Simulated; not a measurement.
# WC: from a guess to a relaxed structure, part 2 of 2

Aim: relax a trial structure of WC and see where it ends.

DFT PBE, scalar-relativistic, plane waves, PAW. The steps go on from the part before.

## (4) Final relaxation

The end of the coarse run is made exact in the group found at a tolerance of 0.06 Å and reduced to its primitive cell.

input.yaml reads:

```yaml
crystal:
  lattice:
    - [2.8289315562, 0.0, 0.0]
    - [-1.4144657781, 2.4499265932, 0.0]
    - [0.0, 0.0, 4.055958585]
  atoms:
    - { symbol: W, position: [0.0, 0.0, 0.5] }
    - { symbol: C, position: [0.0, 0.0, 0.0] }
basis:
  ecutwfc: 420
kpoints:
  mp_grid: { grid: [24, 24, 14] }
hamiltonian:
  xc: pbe
scf:
  occupations: { method: gaussian, width: 0.1 }
output:
  forces: true
  stress: true
  eigenvalues: true
  write_density: true
  write_potential: true
  elf: true
  volumetric_format: npy
relax:
  adjacent_minimum: "off"
  f_tol: 0.01
  max_steps: 80
  cell: { stress_tol: 0.05 }
```

On the command line:

```sh
$ dft run input.yaml --threads 1 --pin off --max-ram 2560MiB --backend cpu --events-out ev --progress --plain --runs-dir out
```

What it wrote:

```text
Warning: RAYON_NUM_THREADS=1 ignored (pool sized by the plan → 1); use --threads N
Engine: dft, x86_64-unknown-linux-gnu
Pseudopotentials: kind: paw
Pseudopotential: W, paw, valence charge 14, recommended cutoff 420 eV (normal), W.paw
Pseudopotential: C, paw, valence charge 4, recommended cutoff 420 eV (normal), C.paw
Functional definition: PBE
  parameter kappa = 0.804
  parameter beta = 0.06672455060314922
  exchange = pbe_x(kappa = kappa, mu = beta*pi^2/3)
  correlation = pbe_c(beta = beta)
Crystal: 2 atoms, lattice volume = 28.111 Å³
Basis set: ecut = 420 eV, 565 PW (Γ), exchange–correlation on 40×40×60 points (8 copies of the dense FFT grid, shifted against one another)
Bands: 13, of which v1, the nominal top of the filled ones, is band 9 counted from 1 (8 counted from 0)
Symmetry: 24 space group operations
Space group: P6/mmm (ITA 191), of the structure as read, at distance tolerance 3.0e-5 Å
k-points: 488 of 8064
Non-local potential: W, projectors of the file, l = 0: 3, l = 1: 2, l = 2: 2, l = 3: 1
Non-local potential: C, projectors of the file, l = 0: 2, l = 1: 2, l = 2: 1
PAW form: soft (Blöchl's): semilocal exchange-correlation on the pseudo side does not see the compensation charge
PAW one-centre angular grid: W, 590 points (default); XC on 64 Gauss nodes
PAW one-centre angular grid: C, 110 points (default); XC on 64 Gauss nodes
Initial density: superposition of atomic densities (neutral atoms: chi_scale 0, normalization atom), corrected by the library's trained network
Initial wavefunctions: pseudopotential atomic-orbital guess
Functional: x = pbe(κ = 0.804, μ = 0.2195149727645171), c = pbe(β = 0.06672455060314922)
SCF iter   1: F=—  HF=-10631.781231 eV  |F-HF|=—  |Δ(HF+E_count)|=         —  Δρ=2.63e-2  dr2=4.73e-1  ethr=1.77e-3  ⟨swp⟩=5.1  Hψ=32611  notcnv=0
preconditioner: auto → none  [metal: Δε(μ)=0.003 eV  Ē_g=7.057 eV  σ=0.100 eV  W_gap=0.02  n_scr=2 (ndim 8)  ℏωp=22.1 eV  f_vac=0.000  D(μ)=1.68/eV (n_scr^D=22)  sad-step TF]
SCF iter   2: F=—  HF=-10631.755486 eV  |F-HF|=—  |Δ(HF+E_count)|=   2.57e-2  Δρ=2.09e-2  dr2=3.00e-1  ethr=1.77e-3  ⟨swp⟩=1.0  Hψ=10248  notcnv=0
SCF iter   3: F=—  HF=-10631.713189 eV  |F-HF|=—  |Δ(HF+E_count)|=   4.23e-2  Δρ=4.43e-3  dr2=1.22e-2  ethr=1.67e-3  ⟨swp⟩=1.9  Hψ=7141  notcnv=0
SCF iter   4: F=—  HF=-10631.710809 eV  |F-HF|=—  |Δ(HF+E_count)|=   2.38e-3  Δρ=1.06e-3  dr2=2.51e-4  ethr=6.79e-5  ⟨swp⟩=1.1  Hψ=8035  notcnv=0  defer=12
SCF iter   5: F=—  HF=-10631.710812 eV  |F-HF|=—  |Δ(HF+E_count)|=   3.08e-6  Δρ=1.26e-4  dr2=1.69e-6  ethr=1.39e-6  ⟨swp⟩=2.3  Hψ=9675  notcnv=0  defer=15
SCF iter   6: F=—  HF=-10631.710827 eV  |F-HF|=—  |Δ(HF+E_count)|=   1.41e-5  Δρ=3.52e-5  dr2=2.71e-7  ethr=5.56e-10  ⟨swp⟩=11.0  Hψ=47571  notcnv=0
SCF iter   7: F=-10631.710827 eV  HF=-10631.710827 eV  |F-HF|=9.30e-10  |Δ(HF+E_count)|=   6.32e-8  Δρ=3.49e-6  dr2=2.49e-9  ethr=5.56e-10  ⟨swp⟩=8.6  Hψ=37261  notcnv=0
SCF 1 converged in 7 iterations: F = -10631.710827 eV  dr2 = 2.49e-9
relax step   1: F+E_penalty+E_count = -10631.71082666 eV  Δ(F+E_penalty+E_count) = +0.000e0 eV  max|allowed force component| = 2.054e-33 eV/Å  Δτ_max = 0.0000 Å  P = +0.415 GPa  Ω = 28.111 Å³  (7 SCF iters, dr2 threshold 1.00e-7 eV, accepted)
Crystal: 2 atoms, lattice volume = 27.509 Å³
Basis set: ecut = 420 eV, 553 PW (Γ), exchange–correlation on 40×40×60 points (8 copies of the dense FFT grid, shifted against one another)
Initial density: handed on by an earlier stage of this run
Initial wavefunctions: those handed on with the density
iter 1 solved again at ethr=1.68e-4 eV; its pass at ethr=3.10e-3 eV (dr2=3.02e-2 eV) is discarded
SCF iter   1: F=—  HF=-10631.717099 eV  |F-HF|=—  |Δ(HF+E_count)|=         —  Δρ=6.51e-3  dr2=3.11e-2  ethr=1.68e-4  ⟨swp⟩=1.0  Hψ=40201  notcnv=0
preconditioner: auto → none  [metal: Δε(μ)=0.004 eV  Ē_g=7.187 eV  σ=0.100 eV  W_gap=0.02  n_scr=2 (ndim 8)  ℏωp=22.4 eV  f_vac=0.000  D(μ)=1.54/eV (n_scr^D=22)]
SCF iter   2: F=—  HF=-10631.712605 eV  |F-HF|=—  |Δ(HF+E_count)|=   4.49e-3  Δρ=1.56e-3  dr2=1.13e-3  ethr=1.68e-4  ⟨swp⟩=1.0  Hψ=6344  notcnv=0
SCF iter   3: F=—  HF=-10631.712422 eV  |F-HF|=—  |Δ(HF+E_count)|=   1.84e-4  Δρ=5.44e-4  dr2=9.16e-5  ethr=6.30e-6  ⟨swp⟩=1.1  Hψ=6392  notcnv=0
SCF iter   4: F=—  HF=-10631.712435 eV  |F-HF|=—  |Δ(HF+E_count)|=   1.34e-5  Δρ=1.13e-4  dr2=6.14e-6  ethr=5.09e-7  ⟨swp⟩=2.0  Hψ=8257  notcnv=0
SCF iter   5: F=—  HF=-10631.712435 eV  |F-HF|=—  |Δ(HF+E_count)|=   5.97e-7  Δρ=3.00e-5  dr2=3.13e-7  ethr=3.41e-8  ⟨swp⟩=1.4  Hψ=6751  notcnv=0
SCF iter   6: F=-10631.712435 eV  HF=-10631.712435 eV  |F-HF|=7.01e-9  |Δ(HF+E_count)|=   1.62e-9  Δρ=6.30e-6  dr2=9.60e-9  ethr=1.11e-9  ⟨swp⟩=8.2  Hψ=35249  notcnv=0
SCF 2 converged in 6 iterations: F = -10631.712435 eV  dr2 = 9.60e-9
relax step   2: F+E_penalty+E_count = -10631.71243483 eV  Δ(F+E_penalty+E_count) = -1.608e-3 eV  max|allowed force component| = 1.284e-34 eV/Å  Δτ_max = 0.0000 Å  P = +3.029 GPa  Ω = 27.509 Å³  energy of the carried Pulay correction = +7.282e-4 eV  (6 SCF iters, dr2 threshold 2.00e-7 eV, accepted)
Crystal: 2 atoms, lattice volume = 28.094 Å³
iter 1 solved again at ethr=9.00e-6 eV; its pass at ethr=3.10e-3 eV (dr2=1.62e-3 eV) is discarded
SCF iter   1: F=—  HF=-10631.715535 eV  |F-HF|=—  |Δ(HF+E_count)|=         —  Δρ=1.55e-3  dr2=1.40e-3  ethr=9.00e-6  ⟨swp⟩=2.0  Hψ=38852  notcnv=0
preconditioner: auto → none  [metal: Δε(μ)=0.004 eV  Ē_g=7.084 eV  σ=0.100 eV  W_gap=0.02  n_scr=2 (ndim 8)  ℏωp=22.2 eV  f_vac=0.000  D(μ)=1.67/eV (n_scr^D=22)]
SCF iter   2: F=—  HF=-10631.715218 eV  |F-HF|=—  |Δ(HF+E_count)|=   3.17e-4  Δρ=4.52e-4  dr2=5.74e-5  ethr=7.78e-6  ⟨swp⟩=1.8  Hψ=8327  notcnv=0
SCF iter   3: F=—  HF=-10631.715219 eV  |F-HF|=—  |Δ(HF+E_count)|=   8.81e-7  Δρ=1.26e-4  dr2=2.08e-6  ethr=3.19e-7  ⟨swp⟩=2.0  Hψ=8518  notcnv=0
iter 4 did not close the SCF: its close was put off for the readings that it lacked (scf_convergence_deferred on its scf_iter line)
SCF iter   4: F=-10631.715220 eV  HF=-10631.715220 eV  |F-HF|=5.82e-8  |Δ(HF+E_count)|=   7.91e-7  Δρ=2.24e-5  dr2=1.26e-7  ethr=1.15e-8  ⟨swp⟩=2.4  Hψ=9836  notcnv=0
iter 5 did not close the SCF: its close was put off for the readings that it lacked (scf_convergence_deferred on its scf_iter line)
SCF iter   5: F=-10631.715220 eV  HF=-10631.715220 eV  |F-HF|=5.66e-10  |Δ(HF+E_count)|=   1.09e-8  Δρ=3.14e-6  dr2=2.03e-9  ethr=6.99e-10  ⟨swp⟩=2.0  Hψ=9065  notcnv=0
SCF iter   6: F=-10631.715220 eV  HF=-10631.715220 eV  |F-HF|=2.18e-11  |Δ(HF+E_count)|=  3.84e-10  Δρ=5.38e-7  dr2=7.37e-11  ethr=1.13e-11  ⟨swp⟩=5.3  Hψ=32308  notcnv=0
SCF 3 converged in 6 iterations: F = -10631.715220 eV  dr2 = 7.37e-11
relax step   3: F+E_penalty+E_count = -10631.71521998 eV  Δ(F+E_penalty+E_count) = -2.785e-3 eV  max|allowed force component| = 2.748e-32 eV/Å  Δτ_max = 0.0000 Å  P = -1.231 GPa  Ω = 28.094 Å³  energy of the carried Pulay correction = -5.445e-5 eV  (6 SCF iters, dr2 threshold 2.00e-7 eV, accepted)
Crystal: 2 atoms, lattice volume = 27.958 Å³
iter 1 solved again at ethr=1.73e-6 eV; its pass at ethr=3.10e-3 eV (dr2=3.12e-4 eV) is discarded
SCF iter   1: F=—  HF=-10631.716171 eV  |F-HF|=—  |Δ(HF+E_count)|=         —  Δρ=8.68e-4  dr2=3.45e-4  ethr=1.73e-6  ⟨swp⟩=2.2  Hψ=38371  notcnv=0
preconditioner: auto → none  [metal: Δε(μ)=0.010 eV  Ē_g=7.113 eV  σ=0.100 eV  W_gap=0.05  n_scr=2 (ndim 8)  ℏωp=22.2 eV  f_vac=0.000  D(μ)=1.64/eV (n_scr^D=22)]
SCF iter   2: F=—  HF=-10631.716115 eV  |F-HF|=—  |Δ(HF+E_count)|=   5.57e-5  Δρ=2.93e-4  dr2=3.10e-5  ethr=1.73e-6  ⟨swp⟩=1.7  Hψ=7935  notcnv=0
SCF iter   3: F=—  HF=-10631.716125 eV  |F-HF|=—  |Δ(HF+E_count)|=   9.67e-6  Δρ=8.45e-5  dr2=1.92e-6  ethr=1.72e-7  ⟨swp⟩=1.4  Hψ=6581  notcnv=0
iter 4 did not close the SCF: its close was put off for the readings that it lacked (scf_convergence_deferred on its scf_iter line)
SCF iter   4: F=-10631.716125 eV  HF=-10631.716125 eV  |F-HF|=6.29e-10  |Δ(HF+E_count)|=   8.77e-9  Δρ=1.24e-5  dr2=2.65e-8  ethr=1.07e-8  ⟨swp⟩=2.1  Hψ=7549  notcnv=0
iter 5 did not close the SCF: its close was put off for the readings that it lacked (scf_convergence_deferred on its scf_iter line)
SCF iter   5: F=-10631.716125 eV  HF=-10631.716125 eV  |F-HF|=6.55e-10  |Δ(HF+E_count)|=   9.45e-9  Δρ=2.06e-6  dr2=1.14e-9  ethr=1.47e-10  ⟨swp⟩=2.1  Hψ=9369  notcnv=0
SCF iter   6: F=-10631.716125 eV  HF=-10631.716125 eV  |F-HF|=7.28e-12  |Δ(HF+E_count)|=  7.28e-11  Δρ=4.34e-7  dr2=3.34e-11  ethr=6.35e-12  ⟨swp⟩=5.0  Hψ=32142  notcnv=0
SCF 4 converged in 6 iterations: F = -10631.716125 eV  dr2 = 3.34e-11
relax step   4: F+E_penalty+E_count = -10631.71612477 eV  Δ(F+E_penalty+E_count) = -9.048e-4 eV  max|allowed force component| = 1.669e-32 eV/Å  Δτ_max = 0.0000 Å  P = -0.022 GPa  Ω = 27.958 Å³  energy of the carried Pulay correction = +1.380e-4 eV  (6 SCF iters, dr2 threshold 2.00e-7 eV, accepted)
Crystal: 2 atoms, lattice volume = 27.956 Å³
iter 1 solved again at ethr=1.39e-9 eV; its pass at ethr=3.10e-3 eV (dr2=2.49e-7 eV) is discarded
SCF iter   1: F=—  HF=-10631.716116 eV  |F-HF|=—  |Δ(HF+E_count)|=         —  Δρ=2.32e-5  dr2=2.90e-7  ethr=1.39e-9  ⟨swp⟩=2.2  Hψ=38322  notcnv=0
preconditioner: auto → none  [metal: Δε(μ)=0.009 eV  Ē_g=7.113 eV  σ=0.100 eV  W_gap=0.05  n_scr=2 (ndim 8)  ℏωp=22.2 eV  f_vac=0.000  D(μ)=1.63/eV (n_scr^D=22)]
SCF iter   2: F=—  HF=-10631.716128 eV  |F-HF|=—  |Δ(HF+E_count)|=   1.27e-5  Δρ=8.31e-6  dr2=2.81e-8  ethr=1.39e-9  ⟨swp⟩=2.7  Hψ=9640  notcnv=0
iter 3 did not close the SCF: its close was put off for the readings that it lacked (scf_convergence_deferred on its scf_iter line)
SCF iter   3: F=-10631.716128 eV  HF=-10631.716128 eV  |F-HF|=4.20e-10  |Δ(HF+E_count)|=   3.10e-9  Δρ=2.06e-6  dr2=1.03e-9  ethr=1.56e-10  ⟨swp⟩=1.4  Hψ=6556  notcnv=0
iter 4 did not close the SCF: its close was put off for the readings that it lacked (scf_convergence_deferred on its scf_iter line)
SCF iter   4: F=-10631.716128 eV  HF=-10631.716128 eV  |F-HF|=1.27e-11  |Δ(HF+E_count)|=  2.55e-11  Δρ=4.72e-7  dr2=5.32e-11  ethr=5.74e-12  ⟨swp⟩=1.6  Hψ=6845  notcnv=0
iter 5 did not close the SCF: its close was put off for the readings that it lacked (scf_convergence_deferred on its scf_iter line)
SCF iter   5: F=-10631.716128 eV  HF=-10631.716128 eV  |F-HF|=3.64e-12  |Δ(HF+E_count)|=  1.46e-11  Δρ=7.87e-8  dr2=1.81e-12  ethr=1.00e-12  ⟨swp⟩=1.2  Hψ=6530  notcnv=0
SCF iter   6: F=-10631.716128 eV  HF=-10631.716128 eV  |F-HF|=5.46e-12  |Δ(HF+E_count)|=  1.82e-12  Δρ=9.88e-9  dr2=1.35e-14  ethr=1.00e-12  ⟨swp⟩=4.1  Hψ=24033  notcnv=0
SCF 5 converged in 6 iterations: F = -10631.716128 eV  dr2 = 1.35e-14
relax step   5: F+E_penalty+E_count = -10631.71612832 eV  Δ(F+E_penalty+E_count) = -3.546e-6 eV  max|allowed force component| = 2.054e-33 eV/Å  Δτ_max = 0.0000 Å  P = +0.000 GPa  Ω = 27.956 Å³  energy of the carried Pulay correction = +1.413e-4 eV  (6 SCF iters, accepted)
Initial wavefunctions: pseudopotential atomic-orbital guess (no wavefunctions were taken with the density)
iter 1 solved again at ethr=3.21e-8 eV; its pass at ethr=3.10e-3 eV (dr2=5.78e-6 eV) is discarded
SCF iter   1: F=—  HF=-10631.716013 eV  |F-HF|=—  |Δ(HF+E_count)|=         —  Δρ=4.11e-5  dr2=6.72e-8  ethr=3.21e-8  ⟨swp⟩=3.4  Hψ=50571  notcnv=0
SCF iter   2: F=—  HF=-10631.716026 eV  |F-HF|=—  |Δ(HF+E_count)|=   1.30e-5  Δρ=2.08e-5  dr2=1.30e-8  ethr=3.74e-10  ⟨swp⟩=2.1  Hψ=10055  notcnv=0
SCF iter   3: F=—  HF=-10631.716026 eV  |F-HF|=—  |Δ(HF+E_count)|=   6.62e-8  Δρ=2.39e-6  dr2=2.38e-10  ethr=7.24e-11  ⟨swp⟩=2.0  Hψ=8543  notcnv=0
iter 4 did not close the SCF: its close was put off for the readings that it lacked (scf_convergence_deferred on its scf_iter line)
SCF iter   4: F=-10631.716026 eV  HF=-10631.716026 eV  |F-HF|=0.00e0  |Δ(HF+E_count)|=  9.90e-10  Δρ=2.25e-7  dr2=5.51e-12  ethr=1.32e-12  ⟨swp⟩=2.0  Hψ=9512  notcnv=0
iter 5 did not close the SCF: its close was put off for the readings that it lacked (scf_convergence_deferred on its scf_iter line)
SCF iter   5: F=-10631.716026 eV  HF=-10631.716026 eV  |F-HF|=9.09e-12  |Δ(HF+E_count)|=  1.82e-12  Δρ=7.63e-8  dr2=5.45e-13  ethr=1.00e-12  ⟨swp⟩=1.0  Hψ=6344  notcnv=0
iter 6 did not close the SCF: its close was put off for the readings that it lacked (scf_convergence_deferred on its scf_iter line)
SCF iter   6: F=-10631.716026 eV  HF=-10631.716026 eV  |F-HF|=1.82e-12  |Δ(HF+E_count)|=  5.46e-12  Δρ=1.46e-8  dr2=2.29e-14  ethr=1.00e-12  ⟨swp⟩=1.0  Hψ=6344  notcnv=0
iter 7 did not close the SCF: its close was put off for the readings that it lacked (scf_convergence_deferred on its scf_iter line)
SCF iter   7: F=-10631.716026 eV  HF=-10631.716026 eV  |F-HF|=3.64e-12  |Δ(HF+E_count)|=  1.82e-12  Δρ=2.48e-9  dr2=8.97e-16  ethr=1.00e-12  ⟨swp⟩=1.0  Hψ=6344  notcnv=0
SCF iter   8: F=-10631.716026 eV  HF=-10631.716026 eV  |F-HF|=0.00e0  |Δ(HF+E_count)|=  7.28e-12  Δρ=7.95e-10  dr2=1.27e-16  ethr=1.00e-12  ⟨swp⟩=2.9  Hψ=18388  notcnv=0
SCF 6 converged in 8 iterations: F = -10631.716026 eV  dr2 = 1.27e-16
relax step   6: F+E_penalty+E_count = -10631.71602563 eV  Δ(F+E_penalty+E_count) = +1.027e-4 eV  max|allowed force component| = 4.365e-33 eV/Å  Δτ_max = 0.0000 Å  P = -0.002 GPa  Ω = 27.956 Å³  stress off target by 2.64e-2 GPa  SCF on the basis re-selected at this cell (its energy is not comparable with the rows above)  (8 SCF iters)
basis re-selected at this cell: Δ(F+E_penalty+E_count) = +1.027e-4 eV, ΔP = -0.003 GPa vs the last step (what re-selecting the basis moved, of the pressure what is left beyond the Pulay correction that the steps carried, after the strain that the cell walked since its last selection, with what the two solves' SCF thresholds leave and, on support functions, any second-order correction that the steps lacked; it is no measure of the basis error at this ecutwfc). This SCF's stress stands 2.64e-2 GPa from its target on what of the cell is left free (relax.cell.stress_tol is 5.00e-2 GPa) and its largest allowed force component is 4.37e-33 eV/Å (relax.f_tol is 1.00e-2 eV/Å): within both
SCF converged after 8 iterations
Free energy (F): -10631.716026 eV
Harris-Foulkes:  -10631.716026 eV  (|F-HF|=0.00e0)
Internal energy: -10631.707878 eV  (E = F + TS)
E sigma→0 (E₀):  -10631.711952 eV
Entropy (-TS):   -0.008147 eV (-4.074 meV/atom)
Fermi energy:    13.970436 eV
--- Per-component energies (eV) ---
  E_band       = -161.480688
  E_kinetic    = 528.494990
  E_local      = -1004.388284  (includes V_loc(G=0)·N_el)
  E_nonlocal   = 29.460766
  E_hartree    = 354.252242
  E_xc         = -311.545693
  E_vxc        = -293.697740  (∫ρ·V_xc dr)
  E_paw        = -8660.395155  (= ΣΔE_a)
  E_vpaw       = -129.854861  (= ΣTr[D̂ρ^β])
  E_aug_tail   = -0.000043  (compensation charges beyond the density's cutoff)
  E_ewald      = -1567.586701
  E_smearing   = -0.008147  (= −TS)
  E_closure    = 0.000000  (closes the sum)
  Σ components = -10631.716026   (vs F -10631.716026, Δ=0.00e0)
--- Forces (eV/Å), atoms counted from 1 ---
  atom   1  W      0.00000000    -0.00000000     0.00000000
  atom   2  C      0.00000000     0.00000000     0.00000000
  max |Σ_I F_I| component: 7.70e-33 eV/Å
--- Stress (GPa, compression-positive) ---
       -0.016814      -0.000000       0.000000
       -0.000000      -0.016814       0.000000
        0.000000       0.000000       0.026438
  P = ⅓ Tr σ = -0.0024 GPa (-0.024 kbar)
--- Band table (eV; the first three rows and the last of 488) ---
  k-point 0: bands = ["-59.5261", "-23.9290", "-23.2662", "-23.2662", "1.6591", "8.4555", "12.2957", "14.0427", "14.0427", "17.0319", "17.0319", "17.1332", "17.1332"]
  k-point 1: bands = ["-59.5261", "-23.9297", "-23.2661", "-23.2661", "1.7196", "8.4421", "12.0466", "14.0445", "14.0445", "16.4920", "16.4920", "17.7242", "17.7242"]
  k-point 2: bands = ["-59.5261", "-23.9317", "-23.2659", "-23.2659", "1.8981", "8.3944", "11.4141", "14.0497", "14.0497", "15.9730", "15.9730", "18.3903", "18.3903"]
  k-point 487: bands = ["-59.4300", "-23.9636", "-23.9636", "-23.7729", "6.6988", "9.5472", "10.0234", "10.0234", "13.1727", "13.1727", "18.1644", "18.1644", "20.9538"]
--- Relaxed structure (5 steps of the walk, 5 accepted, 1 SCFs on fresh bases) ---
  F+E_penalty+E_count = -10631.71602563 eV   max|allowed force component| = 4.365e-33 eV/Å   (the final SCF, on the basis selected at the relaxed cell)
  cell:  # Å, volume = 27.9560 Å³
    - [2.810918885064508, 0.0, 0.0]
    - [-1.405459442532254, 2.4343271624432945, 0.0]
    - [0.0, 0.0, 4.085517114425921]
  atoms:
    - { symbol: W, position: [-4.7736768529419996e-36, -4.094961262401121e-36, 0.5] }
    - { symbol: C, position: [4.7736768529419996e-36, 4.094961262401121e-36, 0.0] }
```

It took 2.3 min on 1 thread of AMD EPYC (Zen 3), shared host; peak memory 0.5 GiB.

Relaxation path:

| step | E - E(step 1) (eV/cell) | largest force component (eV/Å) | pressure (GPa) | volume (Å³) |
| --- | --- | --- | --- | --- |
| 1 | 0.0000 | 0.0000 | 0.42 | 28.11 |
| 2 | -0.0016 | 0.0000 | 3.03 | 27.51 |
| 3 | -0.0044 | 0.0000 | -1.23 | 28.09 |
| 4 | -0.0053 | 0.0000 | -0.02 | 27.96 |
| 5 | -0.0053 | 0.0000 | 0.00 | 27.96 |
| 6 | -0.0052 | 0.0000 | 0.00 | 27.96 |

Step 1 is the start. Step 6 repeats the geometry before it on a plane-wave basis chosen anew for that cell, so its energy need not be comparable with the rows above.

|  | before | after | change |
| --- | --- | --- | --- |
| a (Å) | 2.829 | 2.811 | -0.6 % |
| b (Å) | 2.829 | 2.811 | -0.6 % |
| c (Å) | 4.056 | 4.086 | +0.7 % |
| volume (Å³/atom) | 14.06 | 13.98 | -0.5 % |
| shortest distance (Å) | 2.028 | 2.043 | +0.7 % |
| space group (0.01 Å) | P6/mmm | P6/mmm | same |

Forces and stress were held to the start's 24 operations: a distortion of lower symmetry was not tested.

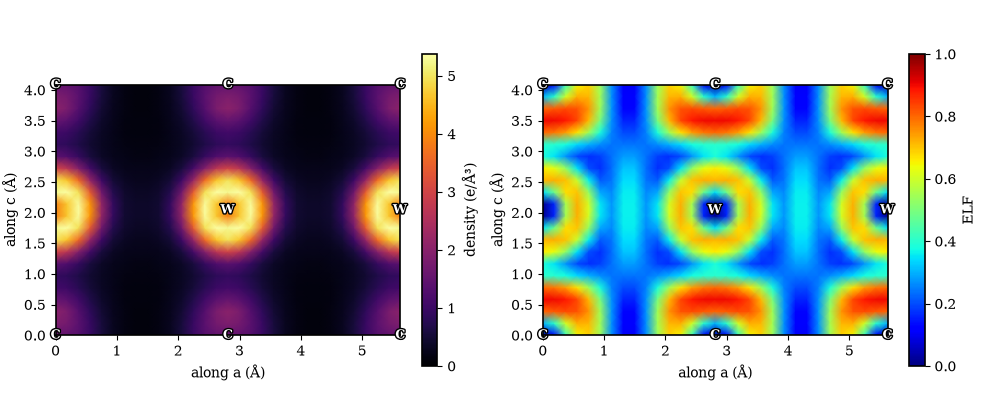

Density (left) and ELF (right) in a lattice plane of the grid's cell (edges 2.81 and 4.09 Å, at 0.000 of the third edge), which holds W and C. Only atoms in the plane are labelled. Both are smooth fields of the valence electrons: close to the nuclei they are not physical.

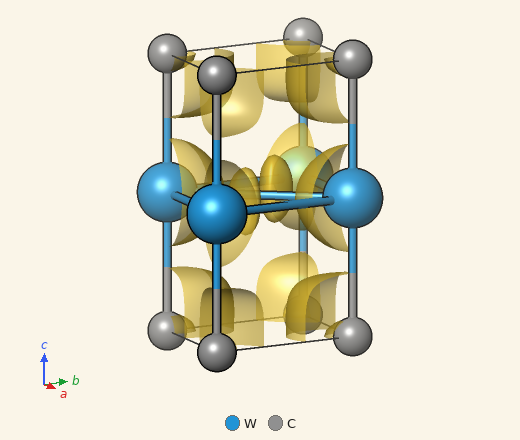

Surface of ELF = 0.49, drawn in one cell.

Maxima of ELF outside the ion cores: 0.90 in the shell around C, 0.6 Å from C; 0.55 between the atoms, 1.6 Å from W.

## (5) Outcome

What follows sums up all 2 parts. Changes of volume or cell count from the first structure of part 1.

| quantity | value |
| --- | --- |
| symmetry at the end (tolerance 0.05 Å) | space group P6/mmm (No. 191) |
| conventional cell | a = 2.811 Å, b = 2.811 Å, c = 4.086 Å, α = 90.00°, β = 90.00°, γ = 120.00° |
| volume | 13.98 Å³/atom |
| energy over the elements | +2.03 eV/atom |
| gap on the mesh | none (metal) |

What this shows: The symmetry goes from space group P6mm (No. 183) to space group P6/mmm (No. 191), and the volume per atom shrinks by 20.1 % from the first guess. With a positive formation energy it can't be a ground state. No finished test with a distortion of lower symmetry is shown, so the end may be a saddle point. Spin-orbit coupling is left out for W.
